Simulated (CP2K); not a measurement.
# CH2Se (methaneselone) at HF/STO-3G

Aim: the energy change on altering one bond length of CH2Se (methaneselone) at HF/STO-3G, from 2 runs. 

The results are computed with CP2K 2026.2.

4 further runs of the same task are left out: 2 that didn't finish, 2 set aside as unsound or not needed.

### Step 1. The structure to begin with

CH2Se has 4 atoms, charge 0, and is taken as a singlet. As SMILES, `C=[Se]`. The coordinates come from a PBE0-D4/def2-TZVP relaxation.

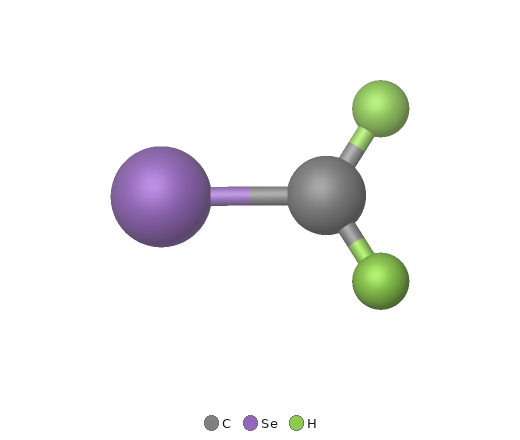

Viewed from a chosen angle; carbon grey, selenium purple, hydrogen green.

### Step 2. A single-point energy at HF/STO-3G

Contents of molecule.xyz:

```xyz
4

C     -0.129440    -0.027430    -0.068180
Se     1.384110     0.293380     0.729180
H     -0.586530    -1.013730    -0.053570
H     -0.668140     0.747780    -0.607410
```

Contents of run.inp:

```
&FORCE_EVAL
  METHOD QS
  &DFT
    BASIS_SET_FILE_NAME ./sto_3g.basis
    POTENTIAL_FILE_NAME POTENTIAL
    &QS
      METHOD GAPW
      EPS_DEFAULT 1.0E-10
    &END QS
    &MGRID
      CUTOFF 280
      REL_CUTOFF 50
      NGRIDS 4
    &END MGRID
    &POISSON
      PERIODIC NONE
      POISSON_SOLVER MULTIPOLE
    &END POISSON
    &SCF
      SCF_GUESS ATOMIC
      EPS_SCF 1.0E-07
      MAX_SCF 150
      ADDED_MOS 3
      &DIAGONALIZATION
        ALGORITHM STANDARD
      &END DIAGONALIZATION
      &MIXING
        METHOD DIRECT_P_MIXING
        ALPHA 0.4
      &END MIXING
    &END SCF
    &XC
      &XC_FUNCTIONAL NONE
      &END XC_FUNCTIONAL
      &HF
        FRACTION 1
        &SCREENING
          EPS_SCHWARZ 1.0E-10
        &END SCREENING
        &MEMORY
          MAX_MEMORY 1050
        &END MEMORY
      &END HF
    &END XC
    &PRINT
      &MOMENTS
        PERIODIC F
        REFERENCE COM
        MAX_MOMENT 1
      &END MOMENTS
      &MO ON
        ENERGIES T
        OCCUPATION_NUMBERS T
        NDIGITS 6
        &EACH
          QS_SCF 0
        &END EACH
        ADD_LAST NUMERIC
      &END MO
      &LOWDIN ON
      &END LOWDIN
      &HIRSHFELD OFF
      &END HIRSHFELD
    &END PRINT
  &END DFT
  &SUBSYS
    &CELL
      ABC 9.1 8.8 8.3
      PERIODIC NONE
    &END CELL
    &TOPOLOGY
      COORD_FILE_NAME molecule.xyz
      COORD_FILE_FORMAT XYZ
      &CENTER_COORDINATES
      &END CENTER_COORDINATES
    &END TOPOLOGY
    &KIND C
      BASIS_SET STO-3G
      POTENTIAL ALL
      LEBEDEV_GRID 194
      RADIAL_GRID 100
    &END KIND
    &KIND Se
      BASIS_SET STO-3G
      POTENTIAL ALL
      LEBEDEV_GRID 194
      RADIAL_GRID 100
    &END KIND
    &KIND H
      BASIS_SET STO-3G
      POTENTIAL ALL
      LEBEDEV_GRID 194
      RADIAL_GRID 100
    &END KIND
  &END SUBSYS
&END FORCE_EVAL

&GLOBAL
  PROJECT_NAME run
  RUN_TYPE ENERGY
  PRINT_LEVEL MEDIUM
&END GLOBAL
```

On the command line:

```
$ OMP_NUM_THREADS=1 cp2k.psmp -i run.inp > run.out 2>&1
```

Standard output:

```text
CP2K| version string:                                       CP2K version 2026.2
[...]
 GLOBAL| Method name                                                        CP2K
[...]
 GLOBAL| Run type                                                         ENERGY
[...]
 DFT| Spin restricted Kohn-Sham (RKS) calculation                            RKS
 DFT| Multiplicity                                                             1
[...]
 DFT| Charge                                                                   0
[...]
 QS| Method:                                                                GAPW
[...]
 QS| Density cutoff [a.u.]:                                                140.0
[...]
 QS| Relative density cutoff [a.u.]:                                        25.0
[...]
                             - Atoms:                                          4
[...]
                             - Spherical basis functions:                     25
[...]
 Number of electrons:                                                         42
[...]
     1 P_Mix/Diag. 0.40E+00    0.8     1.09208393     -2411.7791609164 -2.41E+03
[...]
    18 DIIS/Diag.  0.16E-06    0.2     0.00000005     -2412.0550109304  1.82E-12
  *** SCF run converged in    18 steps ***
[...]
  Overlap energy of the core charge distribution:               0.00000820965498
  Self energy of the core charge distribution:               -671.34855589091387
  Core Hamiltonian energy:                                  -1917.72076122711746
  Hartree energy:                                              75.62185411512810
  Exchange-correlation energy:                                  0.00000000000000
  Hartree-Fock Exchange energy:                               -92.41309895409815
[...]
                     Mulliken Population Analysis
 #  Atom  Element  Kind  Atomic population                           Net charge
       1     C        1          6.191426                             -0.191426
       2     Se       2         33.974787                              0.025213
       3     H        3          0.916778                              0.083222
       4     H        3          0.917008                              0.082992
 # Total charge                             42.000000                  0.000000
[...]
  Dipole moment [Debye]
    X= -0.1616102E+01 Y= -0.3437816E+00 Z= -0.8521351E+00  Total=      1.8590601
 ENERGY| Total FORCE_EVAL ( QS ) energy [hartree]          -2412.055010930440403
[...]
```

Run time: 4.5 s. Hardware: 1 thread of Arm Neoverse V1, shared host; peak memory 0.41 GiB.

### Step 3. The distorted shape

Contents of molecule.xyz:

```xyz
4

C     -0.060894     0.120477    -0.070371
Se     1.452656     0.441287     0.726989
H     -0.586530    -1.013730    -0.053570
H     -0.599594     0.895687    -0.609601
```

Contents of job.inp:

```
&global
 project job
 run_type ENERGY
 print_level MEDIUM
&end global

&force_eval
 method QS
 &dft
  basis_set_file_name ./sto_3g.basis
  potential_file_name POTENTIAL
  &qs
   method GAPW
   eps_default 1.0E-10
  &end qs
  &mgrid
   cutoff 280
   rel_cutoff 50
   ngrids 4
  &end mgrid
  # isolated system
  &poisson
   periodic NONE
   poisson_solver MULTIPOLE
  &end poisson
  &scf
   scf_guess ATOMIC
   eps_scf 1.0E-07
   max_scf 80
   added_mos 5
   &diagonalization
    algorithm STANDARD
   &end diagonalization
   &mixing
    method DIRECT_P_MIXING
    alpha 0.4
   &end mixing
  &end scf
  &xc
   &xc_functional NONE
   &end xc_functional
   # exact exchange
   &hf
    fraction 1
    &screening
     eps_schwarz 1.0E-10
    &end screening
    &memory
     max_memory 1050
    &end memory
   &end hf
  &end xc
  &print
   &moments
    periodic F
    reference COM
    max_moment 1
   &end moments
   &mo ON
    energies T
    occupation_numbers T
    ndigits 6
    &each
     qs_scf 0
    &end each
    add_last NUMERIC
   &end mo
   &lowdin ON
   &end lowdin
   &hirshfeld OFF
   &end hirshfeld
   &mo_molden ON
    ndigits 8
   &end mo_molden
  &end print
 &end dft
 &subsys
  &cell
   abc 9.1 8.9 8.3
   periodic NONE
  &end cell
  &topology
   coord_file_name molecule.xyz
   coord_file_format XYZ
   &center_coordinates
   &end center_coordinates
  &end topology
  &kind C
   basis_set STO-3G
   potential ALL
   lebedev_grid 194
   radial_grid 100
  &end kind
  &kind Se
   basis_set STO-3G
   potential ALL
   lebedev_grid 194
   radial_grid 100
  &end kind
  &kind H
   basis_set STO-3G
   potential ALL
   lebedev_grid 194
   radial_grid 100
  &end kind
 &end subsys
&end force_eval
```

On the command line:

```
$ OMP_NUM_THREADS=1 cp2k.psmp job.inp > job.out
```

Standard output:

```text
CP2K| version string:                                       CP2K version 2026.2
[...]
 GLOBAL| Method name                                                        CP2K
[...]
 GLOBAL| Run type                                                         ENERGY
[...]
 *** WARNING in qs_environment.F:2210 :: More added MOs requested than     ***
 *** available. The full set of unoccupied MOs will be used. Use           ***
 *** 'ADDED_MOS -1' to always use all available MOs and to get rid of this ***
[...]
 DFT| Spin restricted Kohn-Sham (RKS) calculation                            RKS
 DFT| Multiplicity                                                             1
[...]
 DFT| Charge                                                                   0
[...]
 QS| Method:                                                                GAPW
[...]
 QS| Density cutoff [a.u.]:                                                140.0
[...]
 QS| Relative density cutoff [a.u.]:                                        25.0
[...]
                             - Atoms:                                          4
[...]
                             - Spherical basis functions:                     25
[...]
 Number of electrons:                                                         42
[...]
     1 P_Mix/Diag. 0.40E+00    0.8     1.04215227     -2411.6639259384 -2.41E+03
[...]
    17 DIIS/Diag.  0.13E-06    0.2     0.00000007     -2412.0378046341  9.09E-13
  *** SCF run converged in    17 steps ***
[...]
  Overlap energy of the core charge distribution:               0.00000727612463
  Self energy of the core charge distribution:               -671.34855589091387
  Core Hamiltonian energy:                                  -1917.80075894745801
  Hartree energy:                                              75.68092863107931
  Exchange-correlation energy:                                  0.00000000000000
  Hartree-Fock Exchange energy:                               -92.37261010480111
[...]
                     Mulliken Population Analysis
 #  Atom  Element  Kind  Atomic population                           Net charge
       1     C        1          6.160927                             -0.160927
       2     Se       2         33.985363                              0.014637
       3     H        3          0.936613                              0.063387
       4     H        3          0.917098                              0.082902
 # Total charge                             42.000000                 -0.000000
[...]
  Dipole moment [Debye]
    X= -0.1685983E+01 Y= -0.3440605E+00 Z= -0.8931933E+00  Total=      1.9387392
 ENERGY| Total FORCE_EVAL ( QS ) energy [hartree]          -2412.037804634138865
[...]
```

It took 4.5 s on 1 thread of Arm Neoverse V1, shared host; peak memory 0.41 GiB.

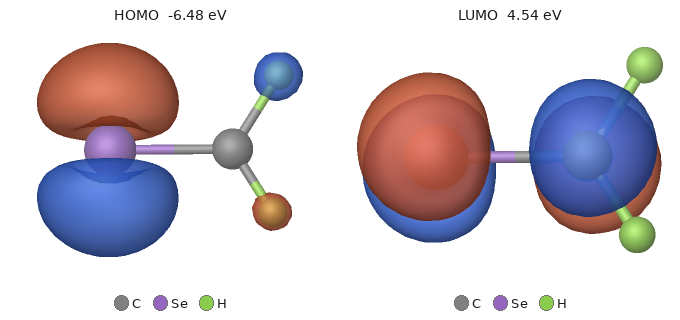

Frontier orbitals of this run, surfaces at ±0.2 Å^-3/2.

### Step 4. Outcome

Level: HF/STO-3G.

| quantity | value |
| --- | --- |
| first shape: total energy | -2412.05501 Eh |
| first shape: dipole moment | 1.86 D |
| first shape: HOMO energy | -6.54 eV |
| first shape: LUMO energy | 4.44 eV |
| first shape: HOMO–LUMO gap | 10.98 eV |
| distorted shape: total energy | -2412.03780 Eh |
| distorted shape: dipole moment | 1.94 D |
| distorted shape: HOMO energy | -6.48 eV |
| distorted shape: LUMO energy | 4.54 eV |
| distorted shape: HOMO–LUMO gap | 11.02 eV |
| energy change with the C1–H3 bond stretched from 1.087 to 1.250 Å | 0.468 eV |

**Reading.** With the C1–H3 bond stretched from 1.087 to 1.250 Å the energy rises by 0.47 eV (10.8 kcal/mol). The first shape isn't relaxed at this level, so the change isn't measured from a minimum. The minimal basis adds a large error of its own.
